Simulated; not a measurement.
# CH4FSiSn (doublet): what the fields show

```xyz
8

C    -1.3544    2.5980   -2.0005
F    -3.6604    0.8400    0.0203
Si   -2.8563    1.9063    1.0009
Sn   -1.0014    3.5024    0.0586
H    -2.1343    1.8156   -2.0099
H    -0.3951    2.1692   -2.3553
H    -1.6438    3.4177   -2.6892
H    -3.4652    1.6694    2.3720
```

Geometry: BLYP-D3(BJ)/def2-SVP; core potentials replace the inner electrons of Sn.

Computed with isolated molecule in a Gaussian basis; Kohn-Sham density functional theory, functional PBE0.

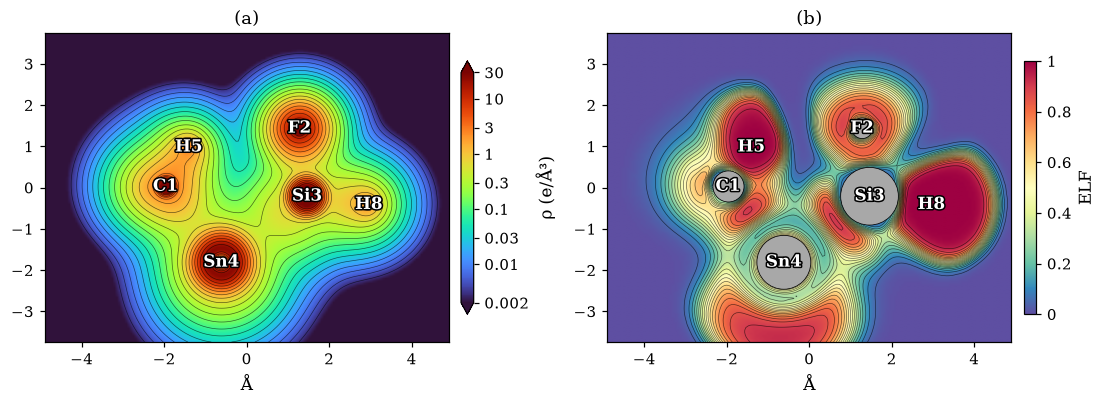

Figure 1. (a) electron density; (b) electron localisation function on the plane of atoms F2, Si3 and Sn4. Grey discs cover the atomic cores in the ELF map.

Question: What does the map show?

Answer: The plane passes through C, F, Si, Sn and H nuclei.
Si–F (1.66 Å): ρ is about 1 e/Å³ halfway; the ELF peaks at about 0.80 in the valence shell of F, 0.6 Å from its nucleus, and is about 0.55 at the midpoint.
C–Sn (2.28 Å): ρ at the midpoint is about 0.57 e/Å³; the ELF peaks at about 0.90 in the valence shell of C, 0.8 Å from its nucleus, and drops to about 0.20 between the two atoms.
Si–Sn (2.62 Å): ρ is about 0.41 e/Å³ halfway; the ELF peaks at about 0.90 between the atoms, as expected for localised, covalent bonding.
C–H (1.10 Å): ρ is about 1.9 e/Å³ halfway; the ELF climbs to about 1 towards the hydrogen, as it does in any bond to H: a covalent bond by its length.
Si–H (1.52 Å): ρ at the midpoint is about 0.79 e/Å³; the ELF climbs to about 1 towards the hydrogen.
The ELF also peaks beside F2, away from the bonds: non-bonding electrons, paired or unpaired.

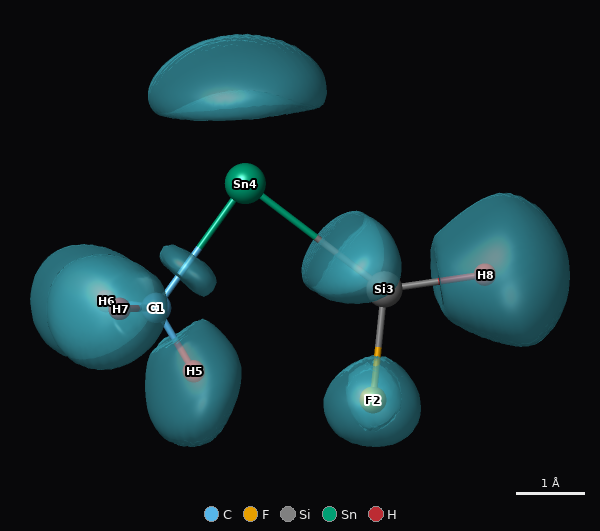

Figure 2. Isosurface of the ELF at 0.8 (cyan), seen across its widest extent. Only the valence region is drawn (cores and ρ < 0.01 e/Å³ removed).

Question: Describe the localisation domains.

Answer: At this value the surface marks out four regions around hydrogen nuclei, one lobe of the valence shell of C pointing towards Sn (polar bonds), one lobe of the valence shell of Si pointing towards Sn (polar bonds), one lobe on Sn, pointing away from the bonds (non-bonding electrons) and one region wrapped around F (its valence shell).

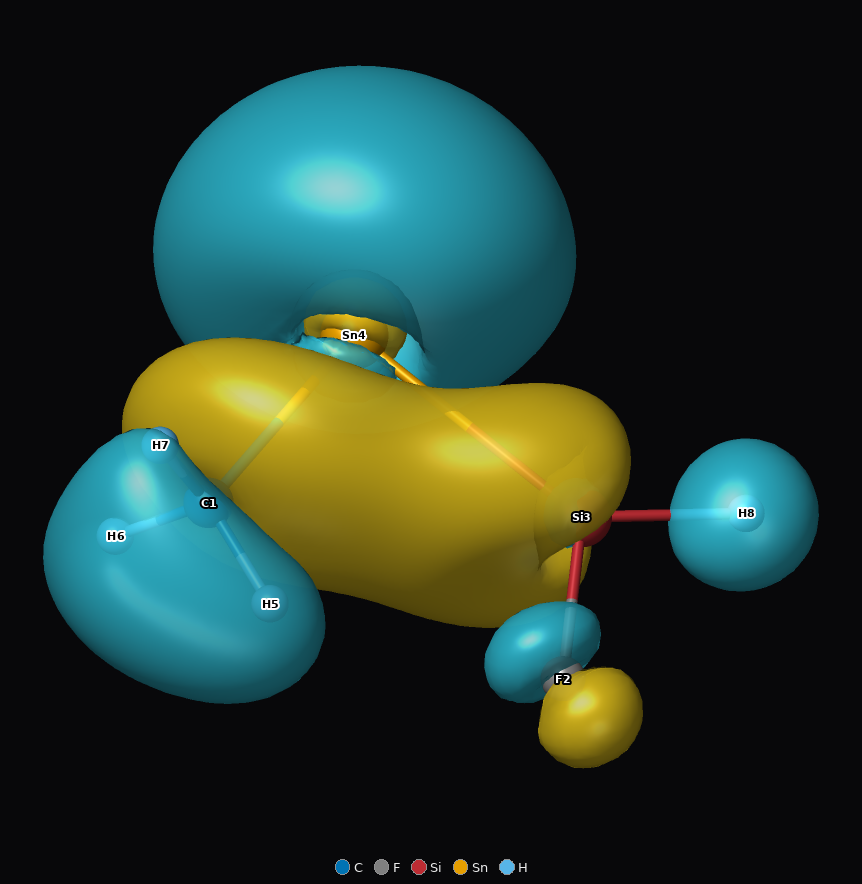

Figure 3. The HOMO−1 (α) at ±0.06 Å⁻³ᐟ² (yellow and cyan are the two phases), seen at a tilt.

Question: What is the character of this orbital?

Answer: Its weight (Hirshfeld) is mainly on Sn4 (about 60 %), C1 (about 20 %) and Si3 (about 10 %). Its energy is −6.72 eV.

Timing: the run behind this (8 atoms in its input) took 7.2 s on 2 threads of Intel Xeon 6975P-C (Granite Rapids). Command: `dft run input.yaml --threads 2 --pin off --max-ram 4350MiB --events-out events.jsonl --progress --plain --runs-dir runs`. The host was shared, and the program was a development build.
